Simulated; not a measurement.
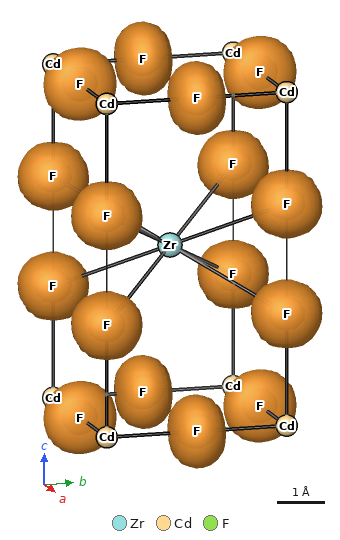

Figure 1: ZrCdF$_{4}$. Isosurface of the ELF at 0.75 (orange), seen slightly off an axis. Core shells and regions of very low density are left out. Sticks mark near contacts.

Space group P4/mmm; a structure generated by program, which may or may not match a known phase.

All numbers below come from DFT PBE, scalar-relativistic, plane waves, PAW.

Core electrons are frozen (PAW), and the valence fields are smoothed inside the atomic spheres.

```xyz
6
Lattice="3.9990 0.0000 0.0000 0.0000 3.9990 0.0000 0.0000 0.0000 7.2822" Properties=species:S:1:pos:R:3 pbc="T T T"
Zr    1.9995    1.9995    3.6411
Cd    0.0000    0.0000    0.0000
F     0.0000    0.0000    4.8403
F     1.9995    0.0000    0.0000
F     0.0000    1.9995    0.0000
F     0.0000    0.0000    2.4420
```

What do the ELF domains correspond to?

Answer. The surface consists of four regions wrapped around F (the valence shell of each), counted in one cell of 6 atoms. Any copies at cell faces, edges or corners count once.

Values along some short contacts:
Cd–F (2.00 Å): the ELF peaks at about 0.80 in the valence shell of F, 0.5 Å from its nucleus, and drops to about 0.10 between the two atoms: no shared electron pair shows on this line. Zr–F (3.07 Å): the ELF is about 0 at the midpoint; no localised pair shows between them.

The PBE cell relaxation behind this (6 atoms in its input) took 3.2 min of wall time on one thread of Arm Neoverse V1, with a peak memory of 0.55 GiB. Launch command: `dft run input.yaml --threads 1 --pin off --max-ram 2048MiB --backend cpu --events-out ev --progress --plain --runs-dir out`. The host was shared, so the time is rough. The program was a development build.
